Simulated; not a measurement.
Phonon calculation, with input and output: Pd$_{2}$PtSe$_{6}$

System: Pd$_{2}$PtSe$_{6}$ (9 atoms in the cell).
Method: DFT PBE, scalar-relativistic, plane waves, PAW.

The structure was made by a generator, so it may or may not be a known phase. The run did not end well. Figures and captions count atoms from 1; the log counts them from 0 in places.

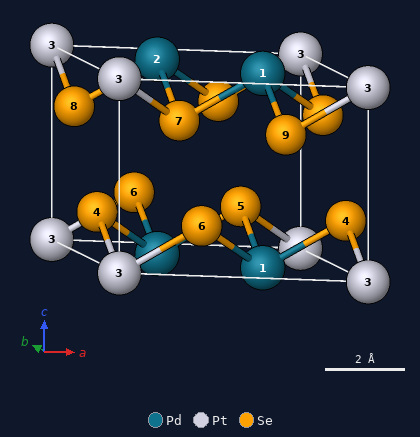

Figure 1. The structure (ball-and-stick view of the cell of the calculation, seen slightly off an axis; atoms are numbered from 1 in the order of the input).

### Input
```yaml
crystal:
  lattice:
    - [6.5804526254, 0.0, 0.0]
    - [-3.2902263127, 5.698839142, 0.0]
    - [0.0, 0.0, 5.0181135131]
  atoms:
    - { symbol: Pd, position: [0.6666666667, 0.3333333333, 0.0] }
    - { symbol: Pd, position: [0.3333333333, 0.6666666667, 0.0] }
    - { symbol: Pt, position: [0.0, 0.0, 0.0] }
    - { symbol: Se, position: [0.0, 0.3307542126, 0.2575791152] }
    - { symbol: Se, position: [0.6692457874, 0.6692457874, 0.2575791152] }
    - { symbol: Se, position: [0.3307542126, 0.0, 0.2575791152] }
    - { symbol: Se, position: [0.3307542126, 0.3307542126, 0.7424208848] }
    - { symbol: Se, position: [0.0, 0.6692457874, 0.7424208848] }
    - { symbol: Se, position: [0.6692457874, 0.0, 0.7424208848] }
basis:
  ecutwfc: 420
kpoints:
  mp_grid: { grid: [6, 6, 8] }
hamiltonian:
  xc: pbe
scf:
  occupations: { method: fermi_dirac, width: 0.15 }
output:
  eigenvalues: true
phonons:
  method: dfpt
  eigenvectors: true
```

Machine: 1 thread of Intel Xeon @ 2.70GHz, 189 GiB of memory available, shared host.

Run as:
```bash
dft run input.yaml --threads 1 --pin off --max-ram 2560MiB --backend cpu --events-out ev --progress --plain --runs-dir out
```

### The program's output
```
band count auto-derived: 92 (N_el = 150.0; filled up to band 75; 90 by the electrons, moments and atoms)
Engine: dft, x86_64-unknown-linux-gnu
Pseudopotentials: kind: paw
Pseudopotential: Pd, paw, valence charge 18, recommended cutoff 420 eV (normal), Pd.paw
Pseudopotential: Pt, paw, valence charge 18, recommended cutoff 420 eV (normal), Pt.paw
Pseudopotential: Se, paw, valence charge 16, recommended cutoff 420 eV (normal), Se.paw
Functional definition: PBE
  parameter kappa = 0.804
  parameter beta = 0.06672455060314922
  exchange = pbe_x(kappa = kappa, mu = beta*pi^2/3)
  correlation = pbe_c(beta = beta)
Crystal: 9 atoms, lattice volume = 188.184 Å³
Basis set: ecut = 420 eV, 3665 PW (Γ), exchange–correlation on 90×90×72 points (8 copies of the dense FFT grid, shifted against one another)
Bands: 92, of which v1, the nominal top of the filled ones, is band 75 counted from 1 (74 counted from 0)
Symmetry: 12 space group operations
k-points: 148 of 288 (irreducible under 1 space group operation, time reversal used)
Non-local potential: Pd, projectors of the file, l = 0: 2, l = 1: 2, l = 2: 2, l = 3: 1
Non-local potential: Pt, projectors of the file, l = 0: 3, l = 1: 2, l = 2: 2, l = 3: 1
Non-local potential: Se, projectors of the file, l = 0: 2, l = 1: 2, l = 2: 3, l = 3: 1
PAW form: soft (Blöchl's): semilocal exchange-correlation on the pseudo side does not see the compensation charge
PAW one-centre angular grid: Pd, 590 points (default); XC on 64 Gauss nodes
PAW one-centre angular grid: Pt, 590 points (default); XC on 64 Gauss nodes
PAW one-centre angular grid: Se, 590 points (default); XC on 64 Gauss nodes
Initial density: superposition of atomic densities (neutral atoms: chi_scale 0, normalization atom), corrected by the library's trained network
Initial wavefunctions: pseudopotential atomic-orbital guess
Functional: x = pbe(κ = 0.804, μ = 0.2195149727645171), c = pbe(β = 0.06672455060314922)
SCF iter   1: F=—  HF=-59286.149282 eV  |F-HF|=—  |Δ(HF+E_count)|=         —  Δρ=3.42e-3  dr2=4.54e-2  ethr=1.77e-3  ⟨swp⟩=5.1  Hψ=46616  notcnv=0  defer=301
preconditioner: auto → LDOS  [metal: Δε(μ)=0.041 eV  Ē_g=10.219 eV  σ=0.150 eV  W_gap=0.07  n_scr=58 (ndim 8)  ℏωp=22.0 eV  f_vac=0.034  D(μ)=3.21/eV (n_scr^D=20)  β→1.0]
SCF iter   2: F=—  HF=-59286.149692 eV  |F-HF|=—  |Δ(HF+E_count)|=   4.11e-4  Δρ=1.86e-3  dr2=1.12e-2  ethr=3.03e-5  ⟨swp⟩=2.0  Hψ=20198  notcnv=0  defer=417
SCF iter   3: F=—  HF=-59286.148512 eV  |F-HF|=—  |Δ(HF+E_count)|=   1.18e-3  Δρ=2.83e-4  dr2=2.29e-4  ethr=7.50e-6  ⟨swp⟩=2.0  Hψ=15019  notcnv=0  defer=417
SCF iter   4: F=—  HF=-59286.148514 eV  |F-HF|=—  |Δ(HF+E_count)|=   1.95e-6  Δρ=6.14e-5  dr2=6.46e-6  ethr=1.53e-7  ⟨swp⟩=2.0  Hψ=16708  notcnv=0  defer=417
SCF iter   5: F=—  HF=-59286.148466 eV  |F-HF|=—  |Δ(HF+E_count)|=   4.80e-5  Δρ=1.96e-5  dr2=7.49e-7  ethr=4.30e-9  ⟨swp⟩=2.0  Hψ=17886  notcnv=0  defer=417
SCF iter   6: F=—  HF=-59286.148467 eV  |F-HF|=—  |Δ(HF+E_count)|=   4.63e-7  Δρ=5.25e-6  dr2=5.14e-8  ethr=4.99e-10  ⟨swp⟩=2.0  Hψ=17833  notcnv=0  defer=417
SCF iter   7: F=—  HF=-59286.148467 eV  |F-HF|=—  |Δ(HF+E_count)|=   4.21e-8  Δρ=1.23e-6  dr2=3.17e-9  ethr=3.43e-11  ⟨swp⟩=2.0  Hψ=21810  notcnv=0  defer=417
SCF iter   8: F=—  HF=-59286.148467 eV  |F-HF|=—  |Δ(HF+E_count)|=   1.66e-9  Δρ=2.45e-7  dr2=1.10e-10  ethr=2.11e-12  ⟨swp⟩=2.0  Hψ=23691  notcnv=0  defer=417
SCF iter   9: F=-59286.148467 eV  HF=-59286.148467 eV  |F-HF|=2.18e-11  |Δ(HF+E_count)|=  3.64e-11  Δρ=5.64e-8  dr2=4.42e-12  ethr=1.00e-12  ⟨swp⟩=11.3  Hψ=72764  notcnv=0
SCF 1 converged in 9 iterations: F = -59286.148467 eV  dr2 = 4.42e-12
  greatest PAW one-centre occupation: 1.000 electrons in one spin orbital (limit 2), on the Pt atom at site 2 (counted from 0), in its partial waves of l = 0
```

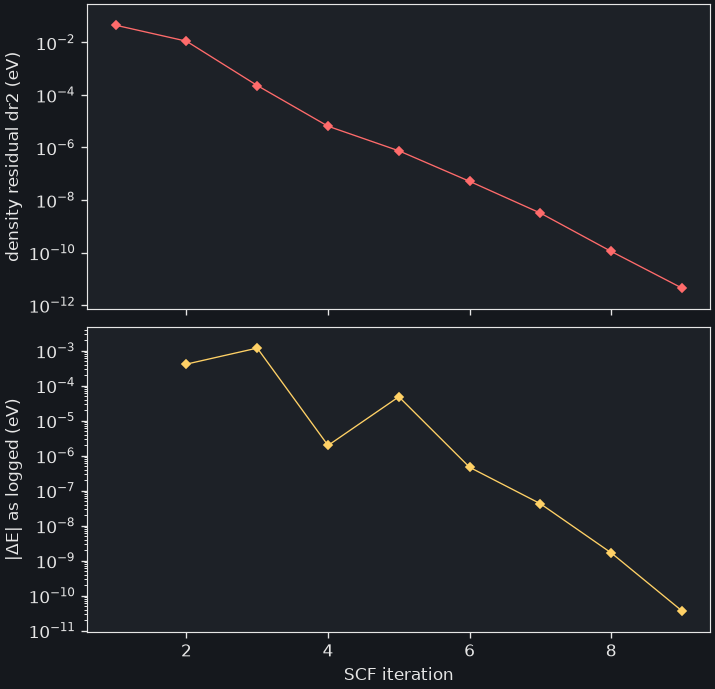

Figure 2. Convergence of the self-consistent field: density residual dr2 and size of the energy change against the SCF iteration. The run ended after 9 iterations.

```
Step stopped at a memory limit. What follows is not a result of the run: it is the report of the last solve that finished, which converged after 9 SCF iterations.
Free energy (F): -59286.148467 eV
Harris-Foulkes:  -59286.148467 eV  (|F-HF|=2.18e-11)
Internal energy: -59285.902159 eV  (E = F + TS)
E sigma→0 (E₀):  -59286.025313 eV
Entropy (-TS):   -0.246308 eV (-27.368 meV/atom)
Fermi energy:    11.737724 eV
--- Per-component energies (eV) ---
  E_band       = -2946.658633
  E_kinetic    = 2366.111451
  E_local      = -20952.604875  (includes V_loc(G=0)·N_el)
  E_nonlocal   = -2935.668383
  E_hartree    = 9764.196438
  E_xc         = -1221.755918
  E_vxc        = -1311.936077  (∫ρ·V_xc dr)
  E_paw        = -28425.669744  (= ΣΔE_a)
  E_vpaw       = 359.049411  (= ΣTr[D̂ρ^β])
  E_aug_tail   = -0.003033  (compensation charges beyond the density's cutoff)
  E_ewald      = -17880.508096
  E_smearing   = -0.246308  (= −TS)
  E_closure    = -0.000000  (closes the sum)
  Σ components = -59286.148467   (vs F -59286.148467, Δ=0.00e0)
--- Band table (eV; the first three rows and the last of 148) ---
  k-point 0: bands = ["-87.3646", "-73.4851", "-73.4849", "-41.6070", "-41.6070", "-41.5146", "-39.2330", "-39.2330", "-39.2302", "-39.2302", "-39.1396", "-39.1396", "-36.4348", "-36.4329", "-36.4329", "-36.4310", "-36.4310", "-36.4308", "-36.4305", "-36.4305", "-36.4305", "-36.4302", "-36.4302", "-36.4294", "-36.4220", "-36.4199", "-36.4199", "-36.4179", "-36.4179", "-36.4170", "-36.4148", "-36.4144", "-36.4144", "-36.4132", "-36.4132", "-36.4124", "-36.4117", "-36.4117", "-36.4116", "-36.4105", "-36.4105", "-36.4102", "-3.0620", "-1.3082", "-1.3082", "-1.3024", "-1.3024", "-0.5169", "5.3978", "5.7655", "6.2087", "6.2087", "6.3816", "6.4981", "6.4981", "6.6889", "6.6889", "7.6665", "7.6665", "7.7764", "7.7764", "8.4113", "8.4113", "8.5375", "8.6563", "9.6614", "9.6970", "9.9514", "10.1245", "10.1245", "10.3822", "10.3822", "11.1751", "11.1751", "11.4809", "11.4809", "11.8004", "11.8004", "12.6588", "12.9712", "12.9712", "15.7963", "15.8963", "16.7826", "16.9796", "19.5415", "19.5415", "19.5657", "19.7537", "20.5161", "20.5161", "20.7283"]
  k-point 1: bands = ["-87.3646", "-73.4851", "-73.4849", "-41.6070", "-41.6070", "-41.5146", "-39.2330", "-39.2330", "-39.2302", "-39.2302", "-39.1396", "-39.1396", "-36.4346", "-36.4328", "-36.4328", "-36.4310", "-36.4310", "-36.4308", "-36.4307", "-36.4307", "-36.4305", "-36.4301", "-36.4301", "-36.4296", "-36.4218", "-36.4198", "-36.4198", "-36.4180", "-36.4180", "-36.4172", "-36.4147", "-36.4144", "-36.4144", "-36.4133", "-36.4133", "-36.4125", "-36.4117", "-36.4117", "-36.4116", "-36.4105", "-36.4105", "-36.4102", "-2.9978", "-1.3117", "-1.3117", "-1.2885", "-1.2885", "-0.6623", "5.5713", "5.8778", "6.2128", "6.2128", "6.4432", "6.4432", "6.4639", "6.6084", "6.6084", "7.7146", "7.7146", "7.7988", "7.7988", "8.4059", "8.4059", "8.5368", "8.6582", "9.4636", "9.6581", "9.7357", "9.9629", "9.9629", "10.1509", "10.1509", "11.0729", "11.0729", "11.8725", "11.8725", "12.1322", "12.1322", "12.2786", "13.1195", "13.1195", "15.9286", "16.2664", "17.1273", "17.3132", "19.4552", "19.4552", "19.5920", "19.7574", "20.4977", "20.4977", "20.6851"]
  k-point 2: bands = ["-87.3646", "-73.4851", "-73.4849", "-41.6070", "-41.6070", "-41.5146", "-39.2330", "-39.2330", "-39.2302", "-39.2302", "-39.1396", "-39.1396", "-36.4340", "-36.4326", "-36.4326", "-36.4312", "-36.4312", "-36.4309", "-36.4307", "-36.4307", "-36.4304", "-36.4301", "-36.4300", "-36.4300", "-36.4212", "-36.4196", "-36.4196", "-36.4182", "-36.4182", "-36.4177", "-36.4145", "-36.4144", "-36.4144", "-36.4134", "-36.4134", "-36.4127", "-36.4116", "-36.4116", "-36.4115", "-36.4106", "-36.4106", "-36.4103", "-2.8110", "-1.3087", "-1.3087", "-1.2664", "-1.2664", "-1.0295", "5.9211", "6.2063", "6.2063", "6.2855", "6.3195", "6.3195", "6.4566", "6.4566", "6.7025", "7.7812", "7.7812", "7.8709", "7.8709", "8.3932", "8.3932", "8.5140", "8.6571", "8.9529", "9.2157", "9.6084", "9.7020", "9.7020", "9.8375", "9.8375", "10.8672", "10.8672", "11.4877", "12.6080", "12.6080", "12.8164", "12.8164", "13.4719", "13.4719", "16.3211", "17.0834", "17.8934", "18.1565", "19.2471", "19.2471", "19.6654", "19.7664", "20.3031", "20.3031", "20.4113"]
  k-point 147: bands = ["-87.3646", "-73.4850", "-73.4849", "-41.6070", "-41.6070", "-41.5146", "-39.2330", "-39.2321", "-39.2311", "-39.2302", "-39.1396", "-39.1396", "-36.4331", "-36.4328", "-36.4322", "-36.4321", "-36.4310", "-36.4308", "-36.4308", "-36.4306", "-36.4305", "-36.4305", "-36.4303", "-36.4299", "-36.4199", "-36.4198", "-36.4193", "-36.4191", "-36.4186", "-36.4184", "-36.4145", "-36.4141", "-36.4140", "-36.4138", "-36.4129", "-36.4129", "-36.4115", "-36.4113", "-36.4110", "-36.4109", "-36.4108", "-36.4106", "-1.8014", "-1.6308", "-1.5715", "-1.5386", "-1.5196", "-1.1686", "5.2208", "5.7549", "6.0339", "6.1552", "6.5093", "6.5176", "6.6469", "6.8882", "7.2789", "7.5774", "7.6818", "7.7722", "8.0390", "8.2001", "8.7329", "8.7474", "8.8656", "9.0559", "9.1880", "9.6030", "10.0737", "10.2905", "10.4805", "10.5282", "10.6988", "10.7174", "10.9553", "11.7976", "12.0307", "12.6011", "13.0287", "13.0621", "13.4473", "16.8216", "17.1107", "17.7774", "18.0746", "18.0803", "18.2980", "19.6127", "19.9892", "20.2430", "20.2559", "20.3514"]
End of that report.
Error: memory limit exceeded: the `dfpt response` phase needs 2.81 GiB against the run's memory maximum of 2.50 GiB; largest carriers: scf state 0.75 GiB, retained responses 0.66 GiB, fixed right-hand sides 0.65 GiB, unmodelled-tail allowance 0.28 GiB, frozen projections 0.18 GiB; wavefunction blocks cannot be spilled: a `phonons` calculation is not among those that spill (`scf`, `evaluate`, and `md` and `relax` at a fixed cell)
with nothing else changed it takes a maximum of at least 2.81 GiB, with nothing to spare, and 3.09 GiB leaves up to a tenth: --max-ram 3.09GiB where that set the maximum, else more of the term that did, and with no share typed, where 3.09 GiB is over 0.88 of the host's memory or its container's limit, a share of 0.88 or more that holds the maximum too (--max-ram-frac F), where one does; The budget is ten elevenths of this run's memory maximum, which was set by `override`, `--max-ram`. Only more of that lifts it, as far as the next of its terms, where there is one: `probe`, the memory found free on the host or within its container's limit (plus what this process already holds); `hard-limit-fraction`, `--max-ram-frac`'s share of the host's memory or its container's limit, at most the whole. Or run on fewer --threads (every phase holds memory for each worker), or reduce the deck (k-points, bands, cutoff, basis.xc_grid; a resume cannot: its deck is fixed); --dry-run prints the memory plan (there is none under scf.eigensolver.kind: dense, nor of a phonons: deck that is refused for the q-mesh of its integrals; under relax.cell it leaves out what runs after the relaxation; the manual's page Python interface lists what else it leaves out, under The engine at run.memory_plan())
```

### What the run reported

| quantity | value |
| --- | --- |
| outcome | ended with an error |
| space group (tolerance 0.01 Å) | P-31m (162) |
| wall time | 3.6 min |
| peak memory | 1.7 GiB |

### What went wrong

The run ended with an error: “memory limit exceeded: the `dfpt response` phase needs 2.81 GiB against the run's memory maximum of 2.50 GiB; largest carriers: scf state 0.75 GiB, retained responses 0.66 GiB, fixed right-hand sides 0.65 GiB, unmodelled-tail allowance 0.28 GiB, frozen projections 0.18 GiB …” Results for this metal are sensitive to the k-point mesh.
